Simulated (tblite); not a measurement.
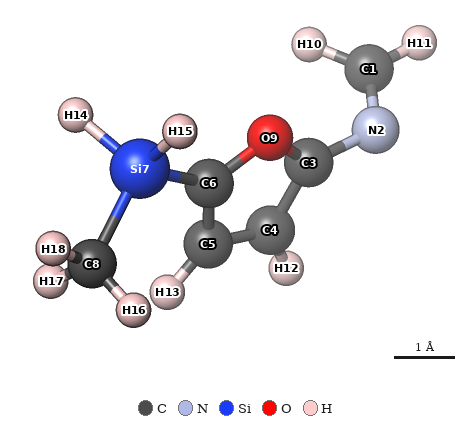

**Figure 1.** The starting structure (ball-and-stick view, seen at a tilt; atoms are numbered from 1 in the order of the input). Bond lengths as drawn: C–C 1.37 to 1.38 Å, C–H 1.07 to 1.11 Å, C–N 1.31 to 1.40 Å, C–O 1.30 to 1.32 Å, C–Si 1.83 to 1.86 Å and H–Si 1.47 to 1.48 Å.

## C6H9NOSi: geometry relaxation (part 1 of 2)

- system: C6H9NOSi
- method: GFN2-xTB geometry optimisation, gas phase (tblite 0.8.0)

It belongs to a series of runs on one base structure; here: H on C replaced by N=CH2.

## Output
```
step      E/eV     max force
  0    -709.74322    3.682
  1    -710.03939    2.707
  2    -710.11666    1.001
  3    -710.15734    0.618
  4    -710.20626    0.576
  5    -710.22168    0.310
  6    -710.23183    0.198
  7    -710.23692    0.183
  8    -710.24198    0.200
  9    -710.24755    0.276
 10    -710.25367    0.235
 11    -710.25917    0.193
 12    -710.26427    0.190
 13    -710.26941    0.214
 14    -710.27483    0.214
 15    -710.28004    0.157
 16    -710.28491    0.160
 17    -710.28993    0.203
 18    -710.29543    0.174
 19    -710.30093    0.182
 20    -710.30571    0.181
 21    -710.31015    0.177
 22    -710.31496    0.220
 23    -710.32035    0.181
 24    -710.32682    0.232
 25    -710.33486    0.281
 26    -710.34482    0.314
 27    -710.35688    0.344
 28    -710.37060    0.331
 29    -710.38453    0.395
 30    -710.39741    0.369
 31    -710.39070    1.048
 32    -710.41713    0.293
 33    -710.42503    0.246
 34    -710.44269    0.315
 35    -710.44769    0.263
 36    -710.46296    0.252
 37    -710.47019    0.224
 38    -710.47737    0.273
 39    -710.48679    0.436
 40    -710.49556    0.299
 41    -710.50826    0.182
 42    -710.51156    0.178
 43    -710.51744    0.212
 44    -710.52163    0.168
 45    -710.52625    0.180
 46    -710.53063    0.143
 47    -710.53354    0.159
 48    -710.53771    0.159
 49    -710.54129    0.180
 50    -710.54417    0.183
 51    -710.54628    0.168
 52    -710.54860    0.143
 53    -710.55139    0.139
 54    -710.55342    0.148
 55    -710.55539    0.188
 56    -710.55722    0.095
 57    -710.55860    0.095
 58    -710.56012    0.102
 59    -710.56217    0.123
 60    -710.56414    0.089
 61    -710.56558    0.098
 62    -710.56679    0.100
 63    -710.56803    0.095
 64    -710.56912    0.085
 65    -710.57031    0.083
 66    -710.57157    0.081
 67    -710.57271    0.073
 68    -710.57341    0.054
 69    -710.57376    0.047
 70    -710.57400    0.036
 71    -710.57422    0.046
 72    -710.57438    0.027
 73    -710.57449    0.021
 74    -710.57458    0.026
 75    -710.57467    0.029
 76    -710.57477    0.028
 77    -710.57485    0.021
 78    -710.57492    0.018
 79    -710.57496    0.016
 80    -710.57500    0.014
 81    -710.57503    0.012
 82    -710.57506    0.013
 83    -710.57510    0.015
 84    -710.57516    0.020
 85    -710.57523    0.019
 86    -710.57528    0.020
 87    -710.57533    0.020
 88    -710.57538    0.016
 89    -710.57543    0.018
 90    -710.57547    0.015
 91    -710.57552    0.016
 92    -710.57555    0.018
 93    -710.57557    0.012
 94    -710.57558    0.007
```

## Trajectory as extended XYZ (Å, eV, eV/Å), 27 of the 95 frames kept, from step=0 to step=94
```
18
Properties=species:S:1:pos:R:3:forces:R:3 step=0 energy=-709.74322
C     4.0272    0.1748   -0.3239   -3.0830  -0.7750   1.3050
N     3.1413   -0.2826    0.5224    1.5930   1.3890  -1.5660
C     1.7800   -0.3324    0.1846    1.1220  -2.3200  -0.5480
C     1.1367   -1.4834   -0.2352    1.3980  -1.7270   0.2510
C    -0.1742   -1.1471   -0.4705   -0.9750  -0.0870  -0.3690
C    -0.2899    0.2004   -0.2182   -0.6040  -1.4470  -0.2160
Si   -1.7976    1.2333   -0.3737    0.0170   1.2650   0.2050
C    -3.3496    0.2100   -0.2249   -1.0720   0.2450  -0.3370
O     0.8989    0.6185    0.1693    0.8180   3.5120   0.7440
H     3.6509    0.5256   -1.2970    0.5700   0.0910   0.1470
H     5.0758    0.2235   -0.0924   -0.1390  -0.1740   0.1700
H     1.5508   -2.4931   -0.3366   -0.0680   0.7520   0.1110
H    -0.9347   -1.8237   -0.8024   -0.1140   0.0680  -0.0190
H    -1.8408    1.8732   -1.6946    0.0730   0.0450  -0.1320
H    -1.8028    2.3188    0.6258    0.0790  -0.1170  -0.0180
H    -3.4602   -0.3303    0.7301    0.0640   0.0070  -0.8270
H    -3.4240   -0.4102   -1.1389   -0.1130  -0.1140   0.9290
H    -4.1966    0.9309   -0.3001    0.4340  -0.6130   0.1710
18
Properties=species:S:1:pos:R:3:forces:R:3 step=4 energy=-710.20626
C     3.9726    0.1796   -0.3173   -0.0950   0.1720  -0.2450
N     3.1406   -0.2548    0.5113   -0.2430  -0.0210   0.0790
C     1.7982   -0.3690    0.1632    0.0560  -0.5690  -0.0690
C     1.1592   -1.5229   -0.2222    0.0490   0.0180   0.0190
C    -0.1741   -1.1591   -0.4758   -0.0960   0.1110   0.0900
C    -0.2843    0.1825   -0.2056   -0.1180  -0.1870  -0.0750
Si   -1.7971    1.2806   -0.3685    0.2800  -0.0370  -0.0450
C    -3.3663    0.2345   -0.2384    0.0340   0.1360  -0.0750
O     0.9420    0.6576    0.1734   -0.1900   0.2260  -0.0620
H     3.6854    0.5364   -1.3074    0.0900   0.0780  -0.1360
H     5.0229    0.2112   -0.0806    0.0370  -0.0190   0.2210
H     1.5753   -2.4992   -0.3327    0.1920  -0.0700   0.0480
H    -0.9535   -1.8235   -0.8068    0.0810   0.1810   0.0770
H    -1.8327    1.8817   -1.7090    0.0880   0.0870  -0.0510
H    -1.7951    2.3276    0.6415    0.0630   0.1370   0.1650
H    -3.4568   -0.3354    0.6773    0.0710  -0.0750   0.0170
H    -3.4370   -0.4333   -1.0879   -0.0620  -0.1710   0.0270
H    -4.2079    0.9117   -0.2908   -0.2380   0.0030   0.0140
18
Properties=species:S:1:pos:R:3:forces:R:3 step=7 energy=-710.23692
C     3.9577    0.1922   -0.3247    0.0630   0.0200   0.0170
N     3.1285   -0.2495    0.5067    0.0120  -0.0220  -0.1810
C     1.7954   -0.3892    0.1573   -0.0580   0.0840   0.0320
C     1.1598   -1.5384   -0.2205   -0.0750  -0.0450  -0.0240
C    -0.1752   -1.1607   -0.4692    0.0180  -0.1010   0.0480
C    -0.2845    0.1761   -0.2043   -0.0360  -0.0150  -0.0650
Si   -1.7813    1.2915   -0.3702   -0.0860   0.0340   0.0080
C    -3.3659    0.2490   -0.2459   -0.0480  -0.0620   0.0100
O     0.9433    0.6535    0.1639   -0.0400  -0.0870  -0.0280
H     3.7002    0.5467   -1.3249   -0.0050   0.0290  -0.0260
H     5.0039    0.2081   -0.0595    0.0150   0.0780   0.1280
H     1.5980   -2.5087   -0.3275    0.0240   0.0010   0.0390
H    -0.9560   -1.8111   -0.8025   -0.0930  -0.0100   0.0180
H    -1.8213    1.8920   -1.7164    0.1150   0.0620   0.0450
H    -1.7864    2.3396    0.6580    0.0780  -0.0450  -0.0240
H    -3.4484   -0.3396    0.6630    0.1040   0.0920   0.0740
H    -3.4456   -0.4517   -1.0722    0.0030   0.0520  -0.0560
H    -4.2308    0.9066   -0.2875    0.0080  -0.0640  -0.0150
18
Properties=species:S:1:pos:R:3:forces:R:3 step=11 energy=-710.25917
C     3.9621    0.2093   -0.3349   -0.0520  -0.0160   0.0230
N     3.1179   -0.2544    0.4674   -0.0150  -0.0030   0.1160
C     1.7813   -0.3980    0.1492    0.0720  -0.0070  -0.1790
C     1.1505   -1.5559   -0.2179   -0.0460   0.0140   0.0590
C    -0.1868   -1.1829   -0.4567   -0.0800   0.0470  -0.0730
C    -0.2986    0.1609   -0.2194   -0.0210  -0.0660   0.0690
Si   -1.7876    1.2983   -0.3720    0.0540  -0.0740  -0.0360
C    -3.3708    0.2483   -0.2498    0.0680   0.0500   0.0020
O     0.9284    0.6403    0.1483   -0.0110   0.0610  -0.0700
H     3.7162    0.5645   -1.3408    0.1270   0.0660   0.0650
H     4.9949    0.2304   -0.0112   -0.0560   0.0870  -0.0780
H     1.6177   -2.5153   -0.3121   -0.1020  -0.0020   0.0190
H    -0.9837   -1.8093   -0.7929   -0.0630  -0.1580   0.0220
H    -1.7800    1.9190   -1.7086    0.0460   0.0510   0.0340
H    -1.7576    2.3366    0.6653    0.0320  -0.0550  -0.0150
H    -3.4142   -0.3197    0.6752    0.0030   0.0070  -0.0220
H    -3.4500   -0.4526   -1.0767    0.0380   0.0010   0.0390
H    -4.2485    0.8867   -0.2885    0.0070  -0.0030   0.0250
18
Properties=species:S:1:pos:R:3:forces:R:3 step=14 energy=-710.27483
C     3.9590    0.2201   -0.3349    0.0200   0.0680   0.0600
N     3.1080   -0.2575    0.4506   -0.0930   0.0120   0.0110
C     1.7764   -0.4017    0.1157   -0.1060  -0.0610   0.0260
C     1.1349   -1.5664   -0.2088   -0.0550  -0.0300  -0.1340
C    -0.2069   -1.2008   -0.4584   -0.0150  -0.0340   0.0540
C    -0.3124    0.1434   -0.2202   -0.0270   0.0050  -0.0390
Si   -1.7865    1.2959   -0.3785    0.1600   0.0440  -0.0240
C    -3.3660    0.2538   -0.2519   -0.0130   0.0110   0.0040
O     0.9183    0.6347    0.1229   -0.0380  -0.0550  -0.1380
H     3.7483    0.5892   -1.3413   -0.0030   0.0500   0.0220
H     4.9791    0.2634    0.0133    0.0960   0.0380  -0.0260
H     1.6134   -2.5214   -0.2969   -0.1400  -0.0210   0.0100
H    -1.0147   -1.8346   -0.7805    0.1770   0.0120   0.1190
H    -1.7395    1.9487   -1.6964   -0.0040   0.0270  -0.0130
H    -1.7294    2.3226    0.6667   -0.0010  -0.0260   0.0260
H    -3.3867   -0.3020    0.6803   -0.0310  -0.0640  -0.0130
H    -3.4461   -0.4519   -1.0731    0.0510  -0.0570   0.0280
H    -4.2580    0.8706   -0.2849    0.0200   0.0820   0.0270
18
Properties=species:S:1:pos:R:3:forces:R:3 step=18 energy=-710.29543
C     3.9555    0.2508   -0.3196   -0.0240   0.0490  -0.0120
N     3.0819   -0.2564    0.4244    0.1200   0.0070  -0.0590
C     1.7566   -0.4170    0.0758    0.1210   0.0180  -0.0410
C     1.1091   -1.5852   -0.2234    0.1090  -0.0100   0.0810
C    -0.2327   -1.2265   -0.4461    0.0140  -0.0350  -0.0030
C    -0.3337    0.1197   -0.2367    0.0210   0.0620  -0.1260
Si   -1.7678    1.3032   -0.3915   -0.1710   0.0300   0.0150
C    -3.3558    0.2637   -0.2527    0.0430  -0.0160   0.0130
O     0.9007    0.6187    0.0594    0.0550   0.0310  -0.0060
H     3.7856    0.6332   -1.3299   -0.1040   0.0490   0.0330
H     4.9745    0.3137    0.0414   -0.0870  -0.0410   0.0940
H     1.5724   -2.5448   -0.2769   -0.0310  -0.1600  -0.0300
H    -1.0271   -1.8774   -0.7381   -0.1020  -0.1000   0.0430
H    -1.6890    1.9943   -1.6862   -0.0430   0.0040  -0.0420
H    -1.6927    2.2996    0.6773   -0.0050   0.0380   0.0680
H    -3.3601   -0.2925    0.6816   -0.0240   0.0030  -0.0110
H    -3.4282   -0.4604   -1.0603    0.0020   0.0400   0.0050
H    -4.2579    0.8696   -0.2750    0.1060   0.0320  -0.0240
18
Properties=species:S:1:pos:R:3:forces:R:3 step=22 energy=-710.31496
C     3.9517    0.2944   -0.3111   -0.0080  -0.0280  -0.0260
N     3.0752   -0.2594    0.3926   -0.0600  -0.1080   0.0150
C     1.7573   -0.4333    0.0313   -0.0390  -0.0870  -0.0100
C     1.1001   -1.6108   -0.2213   -0.0980  -0.0320   0.0680
C    -0.2493   -1.2540   -0.4350    0.0170   0.0020  -0.0630
C    -0.3444    0.1044   -0.2838    0.0770  -0.0310   0.0000
Si   -1.7688    1.3196   -0.3995    0.2100  -0.0590   0.0290
C    -3.3402    0.2687   -0.2502    0.0000   0.0050   0.0010
O     0.8978    0.6043   -0.0104    0.0640  -0.0580  -0.1050
H     3.7922    0.6926   -1.3145   -0.0420   0.1240   0.0030
H     4.9542    0.3514    0.0903   -0.0130   0.0330   0.0100
H     1.5232   -2.5959   -0.2638    0.0250   0.1180   0.0370
H    -1.0479   -1.9307   -0.6801    0.0650   0.1130   0.0650
H    -1.6583    2.0357   -1.6846   -0.1090  -0.0370   0.0630
H    -1.6626    2.2859    0.7027   -0.0330  -0.0220  -0.0370
H    -3.3429   -0.2862    0.6832   -0.0090   0.0200   0.0500
H    -3.4110   -0.4612   -1.0503   -0.0240   0.0390  -0.0670
H    -4.2351    0.8807   -0.2720   -0.0230   0.0100  -0.0330
18
Properties=species:S:1:pos:R:3:forces:R:3 step=25 energy=-710.33486
C     3.9404    0.3263   -0.3072   -0.0970  -0.0460   0.1310
N     3.0720   -0.2857    0.3648    0.0170  -0.0860  -0.2670
C     1.7633   -0.4633   -0.0133   -0.0720  -0.0410   0.1650
C     1.0803   -1.6395   -0.1972    0.0150  -0.0180  -0.1650
C    -0.2578   -1.2740   -0.4396    0.0040  -0.0070   0.1550
C    -0.3328    0.0892   -0.3335    0.0540   0.0380   0.0090
Si   -1.7393    1.3201   -0.3990   -0.0940  -0.0330   0.0180
C    -3.3210    0.2739   -0.2467    0.0050   0.0450  -0.0240
O     0.9149    0.5833   -0.0936    0.1040  -0.0530  -0.1040
H     3.7792    0.7749   -1.2947    0.0140   0.0340   0.1990
H     4.9256    0.3866    0.1369    0.0080   0.0860  -0.1460
H     1.4841   -2.6284   -0.2466    0.1110  -0.0040   0.1310
H    -1.0614   -1.9615   -0.6142   -0.0450   0.1060  -0.0480
H    -1.6640    2.0609   -1.6723   -0.0700  -0.0370   0.0680
H    -1.6463    2.2724    0.7212    0.0220  -0.0720  -0.0800
H    -3.3349   -0.2769    0.6932   -0.0070   0.0550  -0.1000
H    -3.4010   -0.4490   -1.0557    0.0140   0.0410   0.0490
H    -4.2101    0.8968   -0.2788    0.0190  -0.0080   0.0120
18
Properties=species:S:1:pos:R:3:forces:R:3 step=29 energy=-710.38453
C     3.9036    0.3895   -0.2841   -0.0190   0.0210   0.0600
N     3.0697   -0.3831    0.2573    0.2700  -0.0490   0.0420
C     1.7685   -0.5426   -0.0829    0.1760  -0.0030  -0.3540
C     1.0451   -1.7065   -0.1822    0.0840  -0.0030   0.0360
C    -0.2803   -1.3113   -0.4086   -0.0110   0.0280   0.0390
C    -0.2987    0.0632   -0.4368   -0.0870  -0.0460   0.0550
Si   -1.6951    1.3078   -0.3976   -0.0540   0.0290  -0.0910
C    -3.2847    0.2969   -0.2484   -0.0960  -0.0120  -0.0270
O     0.9702    0.5254   -0.2908   -0.1170   0.0280   0.1690
H     3.7486    0.9651   -1.1980   -0.1590   0.0960   0.0830
H     4.8669    0.4816    0.1958    0.0760  -0.0690  -0.0710
H     1.4416   -2.6981   -0.1643    0.0150  -0.0760   0.1760
H    -1.1079   -1.9837   -0.4908   -0.1470   0.0960  -0.0940
H    -1.6980    2.1030   -1.6273    0.0250   0.0420  -0.1060
H    -1.6021    2.2257    0.7406    0.1150  -0.0060   0.0700
H    -3.3186   -0.2435    0.6920   -0.0170  -0.0700  -0.0140
H    -3.3776   -0.4155   -1.0598    0.0160  -0.1120  -0.0060
H    -4.1600    0.9323   -0.2903   -0.0700   0.1050   0.0330
18
Properties=species:S:1:pos:R:3:forces:R:3 step=33 energy=-710.42503
C     3.8926    0.4074   -0.2705    0.1500   0.1010  -0.0980
N     3.1022   -0.4415    0.2157   -0.2010  -0.0150  -0.0370
C     1.7941   -0.5724   -0.1326   -0.0420  -0.0130  -0.0230
C     1.0493   -1.7276   -0.1801   -0.0870  -0.0240   0.0450
C    -0.2811   -1.3163   -0.3861    0.0420  -0.0770  -0.1190
C    -0.2843    0.0571   -0.4566    0.0490  -0.0270   0.1670
Si   -1.6929    1.3010   -0.4041    0.1310   0.0120  -0.0240
C    -3.2891    0.3036   -0.2547   -0.0170  -0.0170  -0.0010
O     0.9920    0.5062   -0.3296    0.0690  -0.0240   0.0520
H     3.6975    1.0438   -1.1326   -0.1900   0.1440   0.0590
H     4.8641    0.4981    0.1837    0.1810  -0.0790   0.0090
H     1.4468   -2.7219   -0.1008   -0.1290   0.0910   0.0580
H    -1.1418   -1.9513   -0.4748    0.0560   0.0360   0.0120
H    -1.7311    2.1068   -1.6246    0.0700   0.0470  -0.1260
H    -1.5777    2.2060    0.7456    0.1040  -0.0270   0.0280
H    -3.3260   -0.2405    0.6826   -0.0450  -0.0530   0.0240
H    -3.3727   -0.4126   -1.0645   -0.0890  -0.0430  -0.0160
H    -4.1506    0.9607   -0.2927   -0.0530  -0.0300  -0.0100
18
Properties=species:S:1:pos:R:3:forces:R:3 step=36 energy=-710.46296
C     3.8876    0.4388   -0.2607   -0.2420  -0.0230  -0.0650
N     3.1280   -0.4939    0.1330    0.1870   0.0020  -0.0490
C     1.8156   -0.6158   -0.1877    0.0330   0.0610   0.1110
C     1.0404   -1.7557   -0.1744    0.0180   0.0650   0.0530
C    -0.2797   -1.3267   -0.3789   -0.0390   0.0950   0.0430
C    -0.2553    0.0475   -0.4645   -0.0670   0.0000  -0.1080
Si   -1.6673    1.2923   -0.4202   -0.0150   0.0020  -0.0020
C    -3.2830    0.3094   -0.2596    0.0500   0.0020  -0.0190
O     1.0285    0.4734   -0.3924   -0.0750   0.0600   0.0760
H     3.5952    1.1806   -1.0091    0.0480   0.0710   0.1400
H     4.8833    0.5079    0.1605   -0.1290  -0.1150  -0.1100
H     1.4015   -2.7485   -0.0118   -0.0050  -0.0610  -0.0590
H    -1.1667   -1.9270   -0.4317    0.0800  -0.0460   0.0290
H    -1.7556    2.1187   -1.6368    0.1380  -0.0710   0.0380
H    -1.5220    2.1657    0.7542    0.0790  -0.0140  -0.0450
H    -3.3486   -0.2435    0.6729    0.0390   0.0300   0.0060
H    -3.3817   -0.4061   -1.0703   -0.0850   0.0180  -0.0180
H    -4.1290    0.9892   -0.2990   -0.0180  -0.0760  -0.0230
18
Properties=species:S:1:pos:R:3:forces:R:3 step=40 energy=-710.49556
C     3.8658    0.4605   -0.2729    0.0670  -0.0090   0.1200
N     3.1596   -0.5352    0.0506   -0.2530  -0.1340   0.0850
C     1.8265   -0.6277   -0.1854   -0.0810  -0.0270  -0.0720
C     1.0375   -1.7597   -0.1607   -0.0270   0.0090   0.1350
C    -0.2809   -1.3192   -0.3662    0.0780  -0.0880   0.0940
C    -0.2448    0.0493   -0.4697    0.0510  -0.0360  -0.1130
Si   -1.6582    1.2828   -0.4378    0.0110  -0.0230   0.0530
C    -3.2764    0.3088   -0.2692   -0.1330  -0.0100  -0.0350
O     1.0393    0.4688   -0.3963   -0.0050  -0.0110   0.0650
H     3.5144    1.2998   -0.8648   -0.0410   0.1750  -0.0150
H     4.8848    0.4774    0.0870    0.0100  -0.0280  -0.1570
H     1.3618   -2.7612    0.0456    0.0600   0.0850  -0.1500
H    -1.1688   -1.9176   -0.4096    0.0450  -0.0400   0.0250
H    -1.7230    2.1083   -1.6466    0.0840   0.0070  -0.0620
H    -1.4470    2.1265    0.7418   -0.0170   0.0880   0.0290
H    -3.3565   -0.2380    0.6649    0.1230  -0.0220   0.0230
H    -3.4182   -0.3980   -1.0795    0.0930  -0.0840  -0.0480
H    -4.1247    0.9810   -0.3077   -0.0660   0.1480   0.0240
18
Properties=species:S:1:pos:R:3:forces:R:3 step=43 energy=-710.51744
C     3.8473    0.4657   -0.2657    0.0170   0.1190  -0.0870
N     3.1471   -0.5454    0.0302    0.0670   0.1050   0.0180
C     1.8130   -0.6212   -0.1769    0.0490  -0.0110   0.0740
C     1.0332   -1.7543   -0.1401   -0.0360  -0.0510   0.0070
C    -0.2806   -1.3217   -0.3474   -0.0920  -0.0420  -0.0610
C    -0.2492    0.0446   -0.4771   -0.1070  -0.0210   0.1150
Si   -1.6605    1.2800   -0.4426    0.0110   0.0350  -0.0190
C    -3.2900    0.3093   -0.2794    0.0720   0.0450  -0.0030
O     1.0274    0.4724   -0.3751   -0.0260   0.0280  -0.1170
H     3.4906    1.3560   -0.7974   -0.0330  -0.1360   0.1590
H     4.8890    0.4470    0.0173    0.0170  -0.0310  -0.0530
H     1.3557   -2.7567    0.0339    0.1560  -0.0660  -0.0420
H    -1.1550   -1.9336   -0.4024   -0.0880  -0.0520   0.0270
H    -1.6673    2.1023   -1.6610    0.0090  -0.0290   0.0200
H    -1.4122    2.1245    0.7358   -0.0960   0.0340  -0.0380
H    -3.3346   -0.2381    0.6589    0.0130   0.0250  -0.0180
H    -3.4234   -0.4110   -1.0835    0.0430   0.0640   0.0120
H    -4.1393    0.9865   -0.3040    0.0240  -0.0170   0.0060
18
Properties=species:S:1:pos:R:3:forces:R:3 step=47 energy=-710.53354
C     3.8453    0.4713   -0.2659   -0.0410  -0.0750  -0.0020
N     3.1495   -0.5460    0.0252   -0.0290   0.0380  -0.0510
C     1.8083   -0.6160   -0.1524   -0.0320  -0.0160  -0.0650
C     1.0310   -1.7551   -0.1266    0.0800   0.0080  -0.0670
C    -0.2880   -1.3293   -0.3433    0.0520  -0.0760   0.0720
C    -0.2601    0.0397   -0.4555    0.0130  -0.0940  -0.0360
Si   -1.6633    1.2808   -0.4466    0.0660   0.0320  -0.0050
C    -3.2901    0.3173   -0.2852    0.0370   0.0050   0.0220
O     1.0164    0.4747   -0.3691   -0.0380  -0.0900   0.1250
H     3.4538    1.3799   -0.7270    0.0380  -0.0060   0.0620
H     4.9040    0.4157   -0.0550   -0.0560   0.0590  -0.0280
H     1.3915   -2.7543    0.0164   -0.0160   0.0550  -0.0040
H    -1.1635   -1.9445   -0.4018    0.0150   0.0060   0.0370
H    -1.6419    2.0840   -1.6698   -0.0090   0.0400  -0.0770
H    -1.4189    2.1350    0.7201   -0.0850   0.0790   0.0270
H    -3.3225   -0.2337    0.6503   -0.0210   0.0070   0.0210
H    -3.4175   -0.4033   -1.0886    0.0010   0.0560  -0.0210
H    -4.1426    0.9901   -0.3016    0.0250  -0.0270  -0.0110
```

The GFN2-xTB geometry optimisation behind this (18 atoms in its input) needed 1.3 s on one thread of Arm Neoverse N1, with a peak memory of 0.18 GiB. The host was shared with other jobs, which can slow a run.
